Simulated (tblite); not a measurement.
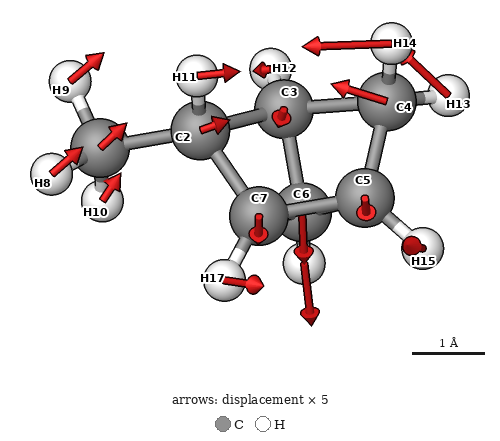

This is a relaxation of C₇H₁₀. The starting structure is drawn; red arrows show the displacements, 5 times their true length. The two geometries are superimposed by the best rigid fit.

Style: ball-and-stick. Shown at a tilt.

Method: GFN2-xTB geometry optimisation, gas phase (tblite). 

Question: Describe the change and its energy.

Answer: Over 43 geometry steps the energy falls by 101.6 kJ/mol. An H atom moves most after the best rigid fit: 0.26 Å. Largest moves by element: H 0.26 Å, C 0.19 Å. Near-neighbour distances that change, for instance: C–C 1.459 → 1.554 Å, C–C 1.603 → 1.535 Å, C–C 1.474 → 1.516 Å, C–H 1.048 → 1.073 Å. Among the angles between lasting bonds that change: C–C–H 118.6° → 128.6°, C–C–C 112.1° → 103.2°, C–C–H 120.1° → 128.5°.

Timing: the GFN2-xTB geometry optimisation behind this (17 atoms in its input) took 0.22 s of wall time on one thread of Arm Neoverse V1, with a peak memory of 0.18 GiB. The host was shared with other jobs, which can slow a run.
